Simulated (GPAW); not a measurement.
## Collinear magnetic orders of free-standing triangular Fe monolayer, spacing 2.671 A with GPAW

Aim: find out whether free-standing triangular Fe monolayer, spacing 2.671 A carries moments, and which collinear order costs least.

Main program and level: GPAW 26.7.0; LDA; plane waves with GPAW's PAW setups, scalar-relativistic.

### 1. The starting structure

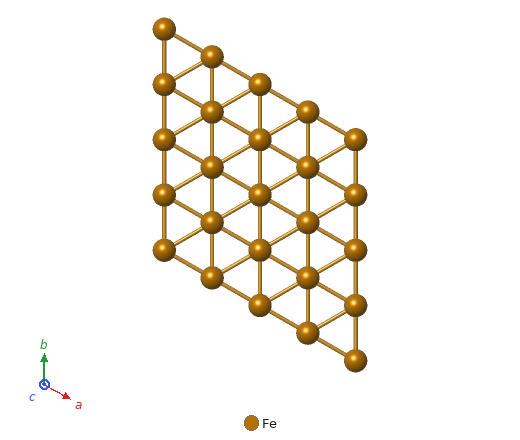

The cell as given, from above (iron orange). 4×4×1 cells are drawn. Some periodic images of atoms are drawn too.

The cell holds 1 atom: 1 Fe. Its edges and angles: a = 2.671 Å, b = 2.671 Å, c = 14.000 Å, α = 90.0°, β = 90.0°, γ = 120.0°. model lattice. Vacuum lies along c.

Structure file:

```
Fe
1.0
     2.67100    0.00000    0.00000
    -1.33550    2.31315    0.00000
     0.00000    0.00000   14.00000
Fe
1
Cartesian
  0.0000 0.0000 7.0000
```

### 2. Order 1, typed as ferro +

Parallel moments need no larger cell; this start tests for a ferromagnetic state only.

The input, order1.py:

```python
import json
import numpy as np
from ase import Atoms
from ase.parallel import paropen, parprint
from gpaw import GPAW

atoms = Atoms(['Fe'],
    cell=[[2.671, 0.0, 0.0],
         [-1.3355, 2.313154, 0.0],
         [0.0, 0.0, 14.0]],
    scaled_positions=[[0.0, 0.0, 0.5]],
    pbc=True,
    magmoms=[2.8])
atoms.calc = GPAW(mode={'name': 'pw', 'ecut': 550},
    xc='LDA',
    kpts={'size': (12, 12, 1), 'gamma': True},
    occupations={'name': 'fermi-dirac', 'width': 0.1},
    convergence={'density': 1e-05, 'energy': 1e-05},
    maxiter=200,
    txt='order1.txt')
e = atoms.get_potential_energy(force_consistent=True)
res = {'free_energy': e, 'energy_sigma0': atoms.get_potential_energy(), 'fermi_energy': atoms.calc.get_fermi_level()}
res['moments'] = atoms.get_magnetic_moments().tolist()
res['total'] = atoms.get_magnetic_moment()
parprint('site moments (muB):', np.round(res['moments'], 3))
parprint(f"total moment: {res['total']:.3f} muB")
parprint(f'free energy: {e:.6f} eV')
atoms.calc.write('order1.gpw')
with paropen('results.json', 'w') as f:
    json.dump(res, f)
```

On the command line:

```sh
OMP_NUM_THREADS=1 python3 order1.py > order1.log
```

Numbers of over 12 decimals in the logs are rounded to 6 here.

Output:

```text
site moments (muB): [2.795]
total moment: 2.935 muB
free energy: -7.695667 eV

--- order1.txt ---
Input parameters:
  mode=PW(ecut=550),
  convergence={'density': 1e-05, 'energy': 1e-05},
  kpts=MonkhorstPack(size=(12, 12, 1), gamma=True),
  maxiter=200,
  occupations=Occupations(name='fermi-dirac', width=0.1),
  xc=XC(name='LDA')

Diagonalizing LCAO Hamiltonian
Converting LCAO to pw mode

       Fe

Atoms  # Å, Bohr magnetons
|   | symbol |        x |        y |        z |    initial magnetic moments |
|---|--------|----------|----------|----------|-----------------------------|
| 0 |     Fe | 0.000000 | 0.000000 | 7.000000 | ( 0.0000,  0.0000,  2.8000) |

Unit cell  # Å
| periodic |         x |        y |         z |   lengths |     angles |
|----------|-----------|----------|-----------|-----------|------------|
|      yes |  2.671000 | 0.000000 |  0.000000 |  2.671000 |  90.000000 |
|      yes | -1.335500 | 2.313154 |  0.000000 |  2.671000 |  90.000000 |
|      yes |  0.000000 | 0.000000 | 14.000000 | 14.000000 | 119.999998 |

Number of symmetries: 8

BZ-sampling:
  Number of BZ points: 144
  Number of IBZ points: 43

  Monkhorst-Pack size: [12, 12, 1]
  Monkhorst-Pack shift: [0.041667, 0.041667, 0.0]

K-points  # in reciprocal-cell coordinates
|     |                                coordinates |     weight |
|-----|--------------------------------------------|------------|
|   0 | ( -0.00000000,  -0.00000000,   0.00000000) | 0.00694444 |
|   1 | ( -0.00000000,   0.08333333,   0.00000000) | 0.01388889 |
|   2 | ( -0.00000000,   0.16666667,   0.00000000) | 0.01388889 |
|   3 | ( -0.00000000,   0.25000000,   0.00000000) | 0.01388889 |
|   4 | ( -0.00000000,   0.33333333,   0.00000000) | 0.01388889 |
|   5 | ( -0.00000000,   0.41666667,   0.00000000) | 0.01388889 |
|   6 | ( -0.00000000,   0.50000000,   0.00000000) | 0.00694444 |
|   7 | (  0.08333333,  -0.00000000,   0.00000000) | 0.02777778 |
|   8 | (  0.08333333,   0.08333333,   0.00000000) | 0.02777778 |
|   9 | (  0.08333333,   0.16666667,   0.00000000) | 0.02777778 |
| ... |                                            |            |
|  42 | (  0.50000000,   0.50000000,   0.00000000) | 0.01388889 |

Plane wave coefficients: 2557
Cutoff: 550.0 eV

Spin-components: 2 (collinear spins)
Bands:           9
Projectors:      6
Spin-degeneracy: 1
Datatype:        complex128

Parallelization:
  kpt:    1
  domain: 1
  band:   1

Density:
  Valence electrons: 8.0
  Components: 2
  Grid points: [15 15 80]
  Charge: 0.0  # |e|

Potential:
  Grid points: [15 15 80]

species:
  Fe:
    name:    Iron
    Z:       26.0
    valence: 8
    core:    18
    charge:  0.0  # [|e|]
    compensation charges:
      type: gauss
      rc: 0.33  # [Å]
      lmax: 2
    cutoffs:
      filter: 2.06  # [Å]
      core: 2.67  # [Å]
    projectors
    | kind |    occ | energy [eV] | rcut [Å] |
    |------|--------|-------------|----------|
    |   4s |  2.000 |      -5.481 |    1.164 |
    |   4p |  0.000 |      -1.431 |    1.058 |
    |   3d |  6.000 |      -7.753 |    1.058 |
    |    s |        |      21.730 |    1.164 |
    |    p |        |      25.780 |    1.058 |
    |    d |        |      19.459 |    1.058 |

    Using partial waves for Fe as LCAO basis

Reference energy: -34557.939371  # eV

eigensolver:
  PPCG
  Converge bands: occupied
  niter=2

density mixing:
  MSR1-Mixer
  Pratt-step length: 0.05
  Maximum mixing coefficient: 0.75
  Old densities: 10
  SVD Regularization: 0.005
  Good broyden scale: 1.0
  Trust region scale: 1.0
  Backstep threshold: 4.0
  History deletion threshold: 6.0
  Fourier metric: weight=20.0, sigma=0.015

occupation numbers:
  Fermi-Dirac:
    width: 0.1000  # eV

poisson solver:
  ecut: 4400.0  # eV

xc functional:
  name: None

convergence criteria:
- Maximum integral of absolute [dens]ity change: 1e-05 electrons / valence electron
- Maximum [total energy] change in last 3 cyles: 1e-05 eV / valence electron
- Maximum integral of absolute [eigenst]ate change: 4e-08 eV^2 / valence electron
maximum number of iterations: 200

SCF iterations
|iter     |      energy | eigst |  dens |  magmom |
|---------|-------------|-------|-------|---------|
|iter:   1|       0s |   -7.970780 | +0.47 |       |  +2.8044|
|iter:   2|       1s |   -7.861887 | -1.18 | -0.73 |  +2.8081|
|iter:   3|       3s |   -7.649933 | -1.05 | -0.79 |  +2.8592|
|iter:   4|       5s |   -7.652598 | -1.78 | -1.19 |  +2.9005|
|iter:   5|       6s |   -7.658944 | -2.51 | -1.54 |  +2.9172|
|iter:   6|       8s |   -7.660928 | -2.75 | -1.85 |  +2.9328|
|iter:   7|       9s |   -7.661042 | -3.56 | -2.54 |  +2.9334|
|iter:   8|      11s |   -7.661071 | -3.96 | -2.86 |  +2.9335|
|iter:   9|      12s |   -7.661068c| -4.43 | -3.34 |  +2.9345|
|iter:  10|      14s |   -7.661067c| -4.75 | -3.75 |  +2.9347|
|iter:  11|      15s |   -7.661067c| -5.09 | -4.43 |  +2.9349|
|iter:  12|      17s |   -7.661065c| -5.47 | -4.47 |  +2.9350|
|iter:  13|      18s |   -7.661065c| -5.82 | -4.76 |  +2.9350|
|iter:  14|      20s |   -7.661065c| -6.06 | -5.11c|  +2.9350|
|iter:  15|      21s |   -7.661066c| -6.40 | -5.18c|  +2.9350|
|iter:  16|      23s |   -7.661066c| -6.66 | -5.57c|  +2.9350|
|iter:  17|      24s |   -7.661066c| -6.98 | -5.81c|  +2.9350|
|iter:  18|      25s |   -7.661066c| -7.23 | -5.94c|  +2.9350|
|iter:  19|      26s |   -7.661066c| -7.51c| -6.29c|  +2.9350|

Converged in 19 steps
Energy contributions relative to reference atoms: (reference = -34557.939371)

Energy contributions:
  Kinetic:           5.580042
  Coulomb:          -4.702378
  Zero:             -0.020456
  External:          0.000000
  Xc:               -8.483672
  Entropy:          -0.069203
  Spinorbit:         0.000000
  ----------------------------
  Free energy:      -7.695667
  Extrapolated:     -7.661066

dipole moment: (-3.258945, -5.644659, -0.000070)  # |e|*Ang

Total magnetic moment: (0.000000, 0.000000, 2.935017)

Local magnetic moments
|        x |        y |        z |
|----------|----------|----------|
| 0.000000 | 0.000000 | 2.794730 |  # Fe   0

Fermi level: -2.645
Eigenvalues  # (at kpt = [-0.000, -0.000, 0.000])
| band index |      eig [eV] | occ [0-1] |      eig [eV] | occ [0-1] |
|------------|---------------|-----------|---------------|-----------|
|          0 |        -8.187 |     1.000 |        -7.487 |     1.000 |
|          1 |        -5.346 |     1.000 |        -2.947 |     0.954 |
|          2 |        -4.782 |     1.000 |        -2.365 |     0.058 |
|          3 |        -4.782 |     1.000 |        -2.365 |     0.057 |
|          4 |        -4.029 |     1.000 |        -2.113 |     0.005 |
|          5 |        -4.029 |     1.000 |        -1.267 |     0.000 |
|          6 |        -2.417 |     0.093 |        -1.267 |     0.000 |
|          7 |         1.540 |     0.000 |         1.655 |     0.000 |
|          8 |         2.637 |     0.000 |         2.674 |     0.000 |

No gap
No difference between direct/indirect transitions
```

Elapsed: 31 s, on 1 MPI rank of Intel Xeon Platinum 8488C (Sapphire Rapids), shared host; peak memory 0.21 GiB.

Spin moment in the augmentation sphere by atom:

```tsv
atom	spin moment in the augmentation sphere (μB)
Fe1	2.79
```

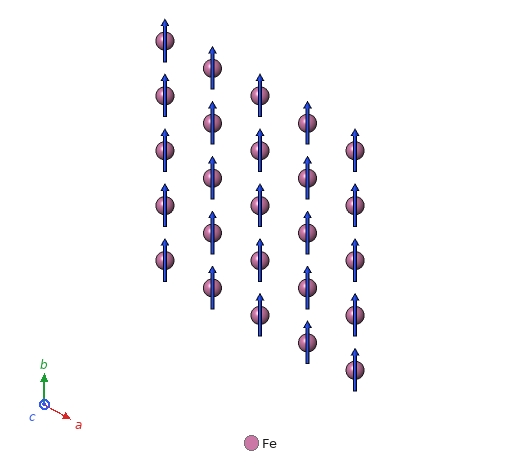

Spin moment in the augmentation sphere as arrows, the longest 2.79 μB. Up and down stand for the sign. Arrows give size and sign along the axis of quantisation, drawn up and down the page. 4×4×1 cells are drawn. Some periodic images of atoms are drawn too.

Numbers from this step:

```yaml
magnetization: 2.935 μB
final_state: ferromagnetic
```

After 19 cycles the largest moment stands at 2.79 μB.

(Part 1 of 2 ends here.)

[Logs and program files are shortened in this print: banners, set-up blocks, solver, clock and traceback lines can be left out without a mark of their own.]

[Logs are printed without paths, hosts, clocks, repeated set-up lines and the standing remarks that a program may print on its own settings, such as how far it seeks lower states.]

[Hosts, paths, dates, database ids (printed as entryN), source tags and the programs' standing remarks are cut or masked in the printed files.]

[Where a cell is said to come from a database of computed structures, the database is the Materials Project.]
